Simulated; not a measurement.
# Sb on Ag(100), ontop start, 2x2 cell: work function, bands and core levels

What would XPS and UPS show for Sb on Ag(100), ontop start, 2x2 cell? Spin–orbit coupling is left out of the bands throughout.

Calculated with an electronic-structure code; DFT, PBE, plane-wave PAW, scalar-relativistic; PAW set soft_1, in the first sound run; inputs show where later runs differ.

## Step 1: Starting point

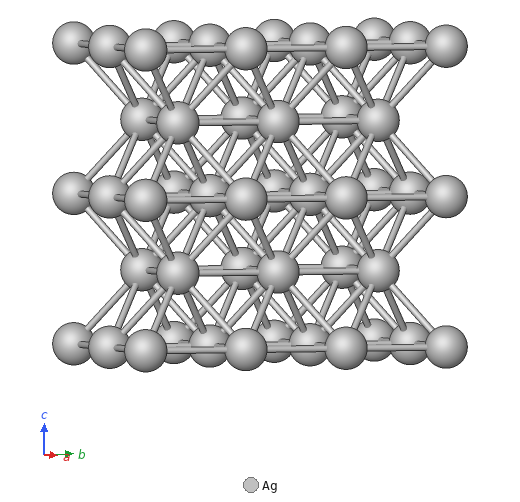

The starting structure, seen from the side, with the c axis up (silver light grey). 2×3×1 cells are drawn. Some periodic images of atoms are drawn too.

The cell holds 5 atoms: 5 Ag. Its edges and angles: a = 2.934 Å, b = 2.934 Å, c = 23.300 Å, α = 90.0°, β = 90.0°, γ = 90.0°. It derives from Ag. Vacuum lies along c.

## Step 2: The clean face

The clean face is the reference for what the added atoms change.

File input.yaml:

```yaml
crystal:
  lattice:
    - [2.9344931419, 0.0, 0.0]
    - [0.0, 2.9344931419, 0.0]
    - [0.0, 0.0, 23.3]
  atoms:
    - { symbol: Ag, position: [0.0, 0.0, 0.678111588] }
    - { symbol: Ag, position: [0.5, 0.5, 0.589055794] }
    - { symbol: Ag, position: [0.0, 0.0, 0.5] }
    - { symbol: Ag, position: [0.5, 0.5, 0.410944206] }
    - { symbol: Ag, position: [0.0, 0.0, 0.321888412] }
kpoints:
  mp_grid: { grid: [14, 14, 1] }
scf:
  occupations: { method: fermi_dirac, width: 0.05 }
  n_extra_bands: 12
hamiltonian:
  xc: pbe
  pseudopotentials: { kind: paw, paw: { folder: soft_1 } }
output:
  forces: true
  write_potential: true
  volumetric_format: []
  dos:
    projected: true
    de: 0.05
    e_range: [-30, 12]
    method: { smearing: { sigma: 0.1, scheme: gaussian } }
efield:
  axis: 3
  dipole_correction: true
relax:
  f_tol: 0.03
  max_steps: 50
  constraints: [{ sites: [2, 3, 4] }]
```

Started as:

```
> dft run input.yaml --threads 8 --pin off --max-ram 40960MiB --backend cuda --events-out ev --progress --plain --runs-dir out
```

Numbers of over 12 decimals in the logs are rounded to 6 here.

The program printed:

```text
The last accepted step is kept in <dir> (removed where the run ends without a failure and the disk answers)
scf.n_extra_bands = 12 over 48 filled bands (N_el = 95.0): the run solves 60 bands
Engine: dft, aarch64-unknown-linux-gnu
Pseudopotentials: kind: paw
Pseudopotential: Ag, paw, valence charge 19, recommended cutoff 420 eV (normal), soft_1/Ag.paw
Functional definition: PBE
  parameter kappa = 0.804
  parameter beta = 0.066725
  exchange = pbe_x(kappa = kappa, mu = beta*pi^2/3)
  correlation = pbe_c(beta = beta)
[...]
Crystal: 5 atoms, lattice volume = 200.642 Å³
Basis set: ecut = 420 eV, 3841 PW (Γ), exchange–correlation on 40×40×320 points (8 copies of the dense FFT grid, shifted against one another)
Bands: 60, of which v1, the nominal top of the filled ones, is band 48 counted from 1 (47 counted from 0)
Symmetry: 8 space group operations
k-points: 36 of 196
Non-local potential: Ag, projectors of the file, l = 0: 3, l = 1: 2, l = 2: 2, l = 3: 1
PAW form: soft (Blöchl's): semilocal exchange-correlation on the pseudo side does not see the compensation charge
PAW one-centre angular grid: Ag, 590 points (default); XC on 64 Gauss nodes
Initial density: superposition of atomic densities (neutral atoms: chi_scale 0, normalization atom)
Initial wavefunctions: pseudopotential atomic-orbital guess
[...]
Functional: x = pbe(κ = 0.804, μ = 0.219515), c = pbe(β = 0.066725)
SCF iter   1: F=—  HF=-37953.183457 eV  |F-HF|=—  |Δ(HF+E_count)|=         —  Δρ=4.00e-2  dr2=3.89e0  ethr=3.10e-3  p=0.000 e·Å  D=1.23e-13 V/Å  ΔV_dip=-0.00 eV  dr2_dipole=3.24e-8  V_vac-E_F(+/−)=4.58/4.58 eV  ⟨swp⟩=7.5  Hψ=8985  notcnv=0  defer=51
efield: sawtooth ramp at fractional position 0.9500 (placed from the atoms, in the widest stretch of the axis that holds none; the zero of the levels goes with the place), width 0.1000; the density the first Hamiltonian is built on has a dipole p = 0.000 e·Å; the dipole correction subtracts the counter field D = 1.23e-13 V/Å, which shifts the + side's vacuum level by -0.00 eV against the − side's; the planar-averaged density in the ramp window peaks in size at 4.0e-6 e/Å³
preconditioner: auto → LDOS  [metal: Δε(μ)=0.064 eV  Ē_g=9.620 eV  σ=0.050 eV  W_gap=0.28  n_scr=52 (ndim 8)  ℏωp=19.4 eV  f_vac=0.514  D(μ)=1.47/eV (n_scr^D=8)  β→1.0]
SCF iter   2: F=—  HF=-37954.016852 eV  |F-HF|=—  |Δ(HF+E_count)|=   8.33e-1  Δρ=5.86e-2  dr2=6.08e0  ethr=3.10e-3  p=0.000 e·Å  D=1.02e-5 V/Å  ΔV_dip=-0.00 eV  dr2_dipole=7.94e-9  V_vac-E_F(+/−)=4.14/4.14 eV  ⟨swp⟩=2.8  Hψ=4759  notcnv=0  defer=212
[...]
SCF iter   7: F=-37952.183808 eV  HF=-37952.183812 eV  |F-HF|=3.83e-6  |Δ(HF+E_count)|=   4.20e-8  Δρ=5.39e-5  dr2=5.67e-6  ethr=2.37e-8  p=-0.000 e·Å  D=-1.49e-7 V/Å  ΔV_dip=0.00 eV  dr2_dipole=2.45e-12  V_vac-E_F(+/−)=4.21/4.21 eV  ⟨swp⟩=17.0  Hψ=21181  notcnv=0
SCF 1 converged in 7 iterations: F = -37952.183808 eV  dr2 = 5.67e-6
  greatest PAW one-centre occupation: 1.001 electrons in one spin orbital (limit 2), on the Ag atom at site 2 (counted from 0), in its partial waves of l = 0
relax step   1: F+E_penalty+E_count = -37952.18380797 eV  Δ(F+E_penalty+E_count) = +0.000e0 eV  max|allowed force component| = 1.216e-1 eV/Å  Δτ_max = 0.0000 Å  (7 SCF iters, dr2 threshold 2.25e-5 eV, accepted)
[...]
iter 1 solved again at ethr=3.86e-6 eV; its pass at ethr=3.10e-3 eV (dr2=3.66e-3 eV) is discarded
SCF iter   1: F=—  HF=-37952.184616 eV  |F-HF|=—  |Δ(HF+E_count)|=         —  Δρ=9.64e-4  dr2=2.62e-3  ethr=3.86e-6  p=-0.000 e·Å  D=-3.68e-7 V/Å  ΔV_dip=0.00 eV  dr2_dipole=4.63e-4  V_vac-E_F(+/−)=4.20/4.20 eV  ⟨swp⟩=2.8  Hψ=6736  notcnv=0  defer=205
efield: sawtooth ramp at fractional position 0.9500 (handed on by an earlier solve), width 0.1000; the density the first Hamiltonian is built on has a dipole p = -0.000 e·Å; the dipole correction subtracts the counter field D = -3.68e-7 V/Å, which shifts the + side's vacuum level by +0.00 eV against the − side's; the planar-averaged density in the ramp window peaks in size at 2.6e-6 e/Å³
preconditioner: auto → LDOS  [metal: Δε(μ)=0.081 eV  Ē_g=9.940 eV  σ=0.050 eV  W_gap=0.36  n_scr=52 (ndim 8)  ℏωp=19.4 eV  f_vac=0.516  D(μ)=1.35/eV (n_scr^D=8)  β→1.0]
[...]
SCF 2 converged in 5 iterations: F = -37952.186455 eV  dr2 = 2.79e-7
relax step   2: F+E_penalty+E_count = -37952.18645461 eV  Δ(F+E_penalty+E_count) = -2.647e-3 eV  max|allowed force component| = 3.281e-2 eV/Å  Δτ_max = 0.0562 Å  (5 SCF iters, dr2 threshold 9.24e-7 eV, accepted)
[...]
SCF 3 converged in 5 iterations: F = -37952.186639 eV  dr2 = 1.94e-8
relax step   3: F+E_penalty+E_count = -37952.18663865 eV  Δ(F+E_penalty+E_count) = -1.840e-4 eV  max|allowed force component| = 1.191e-3 eV/Å  Δτ_max = 0.0120 Å  (5 SCF iters, accepted)
[...]
SCF converged after 5 iterations
Free energy (F): -37952.186639 eV
Harris-Foulkes:  -37952.186639 eV  (|F-HF|=4.69e-9)
Internal energy: -37952.175141 eV  (E = F + TS)
E sigma→0 (E₀):  -37952.180890 eV
Entropy (-TS):   -0.011498 eV (-2.300 meV/atom)
Fermi energy:    4.926562 eV
Dipole field:    D = 0.000539 V/Å  (p = 0.000597 e·Å, saw-weighted, corrected)
Work function:   Φ+ = 4.2009 eV   Φ− = 4.2135 eV
Levels:          The Fermi level and band energies are counted from a zero that moves with the ramp; work functions are not
--- Per-component energies (eV) ---
  E_band       = -2331.905696
  E_kinetic    = 2337.065254
  E_local      = -127535.177537  (includes V_loc(G=0)·N_el)
  E_nonlocal   = 159.676088
  E_hartree    = 63106.764669
  E_xc         = -792.419837
  E_vxc        = -1002.529152  (∫ρ·V_xc dr)
  E_paw        = -19779.150153  (= ΣΔE_a)
  E_vpaw       = -2504.464699  (= ΣTr[D̂ρ^β])
  E_aug_tail   = 0.001984  (compensation charges beyond the density's cutoff)
  E_efield     = 0.000000  (sawtooth field / dipole correction)
  E_vefield    = 0.000443  (∫n·V_field dr)
  E_ewald      = 44551.064392
  E_smearing   = -0.011498  (= −TS)
  E_closure    = -0.000000  (closes the sum)
  Σ components = -37952.186639   (vs F -37952.186639, Δ=0.00e0)
--- Forces (eV/Å), atoms counted from 1 ---
  atom   1  Ag     0.00000000     0.00000000    -0.00119142
  atom   2  Ag     0.00000000     0.00000000     0.00102651
  atom   3  Ag    -0.00000000     0.00000000    -0.00520815
  atom   4  Ag     0.00000000     0.00000000    -0.11523853
  atom   5  Ag     0.00000000     0.00000000     0.12068726
  max |Σ_I F_I| component: 7.57e-5 eV/Å
--- Band table (eV; the first three rows and the last of 36) ---
  k-point 0: bands = [... 44 lower, 1.9079, 1.9644, 2.0753, 2.0753, 3.1034, 5.1538, 6.3657, 8.8898, ... 8 higher]
  k-point 1: bands = [... 44 lower, 1.8620, 1.9140, 1.9379, 2.0859, 3.2950, 5.3089, 6.5670, 8.9774, ... 8 higher]
  k-point 2: bands = [... 44 lower, 1.8044, 1.9595, 2.0813, 2.1029, 3.7276, 5.7300, 7.1089, 9.2396, ... 8 higher]
  k-point 35: bands = [... 44 lower, 2.3845, 7.1060, 7.1060, 8.5245, 8.5245, 10.4185, 10.4185, 11.3530, ... 8 higher]
--- Relaxed structure (3 steps of the walk, 3 accepted, 0 SCFs on fresh bases) ---
  F+E_penalty+E_count = -37952.18663865 eV   max|allowed force component| = 1.191e-3 eV/Å
  atoms:
    - { symbol: Ag, position: [0, 0.0, 0.676213] }
    - { symbol: Ag, position: [0.5, 0.5, 0.589097] }
    - { symbol: Ag, position: [0.0, 0.0, 0.500000] }
    - { symbol: Ag, position: [0.5, 0.5, 0.410944] }
    - { symbol: Ag, position: [0.0, 0.0, 0.321888] }
```

The job ended after 3.2 s (1 × NVIDIA GB200 with 8 threads of Arm Neoverse V2, shared host; peak memory 1.3 GiB).

Relaxation path:

| step | energy less that of the first step (eV) | largest force component (eV/Å) |
| --- | --- | --- |
| 1 | 0.0000 | 0.1216 |
| 2 | -0.0026 | 0.0328 |
| 3 | -0.0028 | 0.0012 |

The run keeps the 8 symmetry operations that it works with, so distortions that break them were not tested.

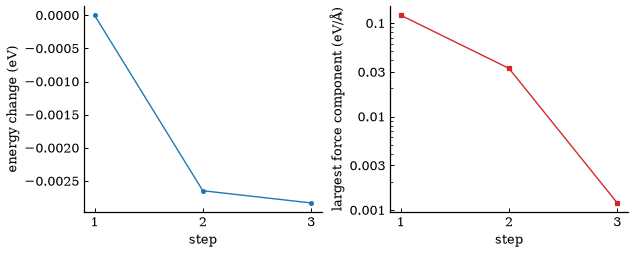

Energy and largest force along the relaxation.

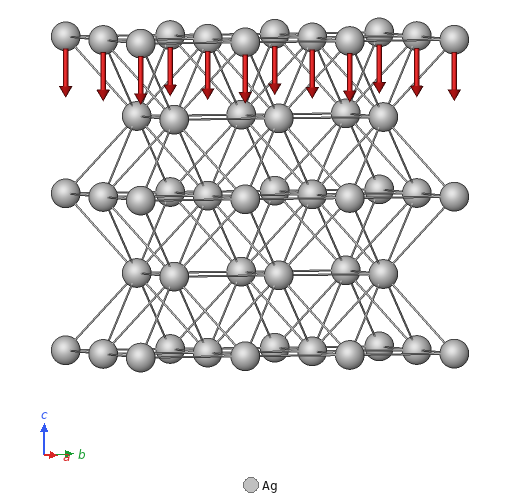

Displacements in the relaxation, exaggerated; the longest in the cell stands for 0.04 Å. 2×3×1 cells are drawn. Some periodic images of atoms are drawn too.

The atoms that moved most (Å):

| atom | dx | dy | dz | length |
| --- | --- | --- | --- | --- |
| Ag1 | 0.000 | 0.000 | -0.044 | 0.044 |

This step gave:

```
free energy                                    : -37952.1866 eV
energy at zero smearing                        : -37952.1809 eV
smearing term TS                               : 0.01150 eV
Fermi energy                                   : 4.927 eV
symmetry operations                            : 8
zero of energy                                 : Fermi level
share of occupied states in no projected shell : 0.0098 of the occupied states in the window
DOS at the Fermi level                         : 1.367 states/eV/cell
work function, upper face                      : 4.201 eV
work function, lower face                      : 4.213 eV
```

This run's widths, added to any smearing of the DOS itself: Gaussian 0.2 eV, Lorentzian 0.2 eV plus 0.08 an eV of depth. The intensity by binding energy, zero at the Fermi level; values in % of the maximum within 13 eV:

| binding energy (eV) | 21.2 eV | 150 eV | 900 eV | 1486.7 eV | 9251.7 eV |
| --- | --- | --- | --- | --- | --- |
| -1 | 1.08 | 1.10 | 1.10 | 1.11 | 1.37 |
| 0 | 2.42 | 3.09 | 2.67 | 2.82 | 7.01 |
| 1 | 4.62 | 5.69 | 5.06 | 5.29 | 11.9 |
| 2 | 10.7 | 11.4 | 11.1 | 11.3 | 16.2 |
| 3 | 82.6 | 81.2 | 83.4 | 83.6 | 84.3 |
| 4 | 95.6 | 95.4 | 95.8 | 95.8 | 96.5 |
| 5 | 72.7 | 71.1 | 74.0 | 74.4 | 78.3 |
| 6 | 29.5 | 28.7 | 30.7 | 31.1 | 37.9 |
| 7 | 5.50 | 5.61 | 5.74 | 5.84 | 8.09 |
| 8 | 2.37 | 2.36 | 2.44 | 2.46 | 2.93 |

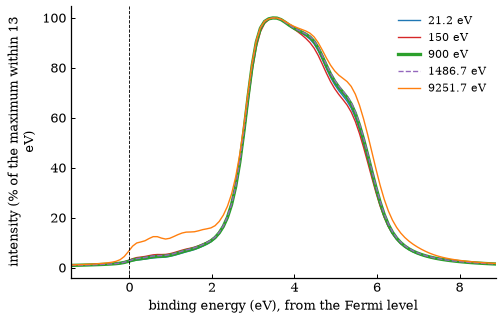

Intensity against binding energy.

The planar mean, electrostatic potential oscillates, so the rows of the table below give means over windows of 2.04 Å about each position, cut where the curve ends. Its maxima inside the range that stand out by 2 % of the span (Å: eV): 8.6: -0.653, 10.6: -0.548, 12.7: -0.550, 14.7: -0.994. Its minima: 7.4: -7.76, 9.5: -7.94, 11.7: -7.86, 13.8: -7.97, 15.7: -7.78.

From the Fermi level. Planar mean, electrostatic potential against z; means over each step:

| z (Å) | planar mean, electrostatic potential (eV) |
| --- | --- |
| 1.02 | 4.21 |
| 3.06 | 4.21 |
| 5.10 | 4.01 |
| 7.14 | -4.16 |
| 9.18 | -5.21 |
| 11.22 | -5.17 |
| 13.26 | -5.22 |
| 15.30 | -5.29 |
| 17.34 | 2.33 |
| 19.38 | 4.19 |
| 21.42 | 4.20 |

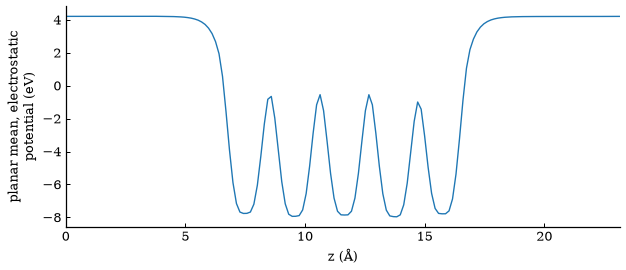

Planar mean, electrostatic potential against z.

Recipe: projected DOS times atomic cross section and asymmetry factor (unpolarised light, 54.7° from the beam), occupied states only, Fermi edge at 300 K, a Lorentzian width of 0.2 eV growing by 0.08 eV per eV of binding energy, and a resolution of 0.2 eV. Each atom is damped by exp[−depth/(λ cos θ)], θ = 60° from the normal, λ from the universal curve. Curves are cut 10 eV under the photon energy, above any shell that the free atom's threshold puts out of reach, or at the lower edge of the window: 8.9 eV at 21.2 eV, 8.9 eV at 150 eV, 8.9 eV at 900 eV, 8.9 eV at 1486.7 eV and 8.9 eV at 9251.7 eV. Matrix elements of the solid and inelastic losses aren't modelled, nor non-dipole terms, which matter above 3 keV.

Share of each shell in the spectrum's area (%), by photon energy:

| shell | 21.2 eV | 150 eV | 900 eV | 1486.7 eV | 9251.7 eV |
| --- | --- | --- | --- | --- | --- |
| Ag 5s | 0.1 | 2.5 | 0.9 | 1.3 | 13.6 |
| Ag 4d | 99.9 | 97.5 | 99.1 | 98.6 | 86.1 |

Cross sections used, in Mb an electron:

| shell | 21.2 eV | 150 eV | 900 eV | 1486.7 eV | 9251.7 eV |
| --- | --- | --- | --- | --- | --- |
| Ag 5s | 0.011 | 0.0095 | 6.6e-4 | 2.7e-4 | 7.7e-6 |
| Ag 4d | 1.9 | 0.038 | 0.0076 | 0.0021 | 4.9e-6 |

At the Fermi level the DOS is 1.37 states/eV a cell.

[end of part 1 of 4]

[Logs are printed without paths, hosts, clocks, repeated set-up lines and the standing remarks that a program may print on its own settings, such as how far it seeks lower states.]

[Hosts, paths, dates, database ids (printed as entryN), source tags and the programs' standing remarks are cut or masked in the printed files.]

[Maps of the electrostatic potential energy from the program leave out the sawtooth potential of an applied field or a dipole correction, so their vacuum need not be flat; work functions include it.]
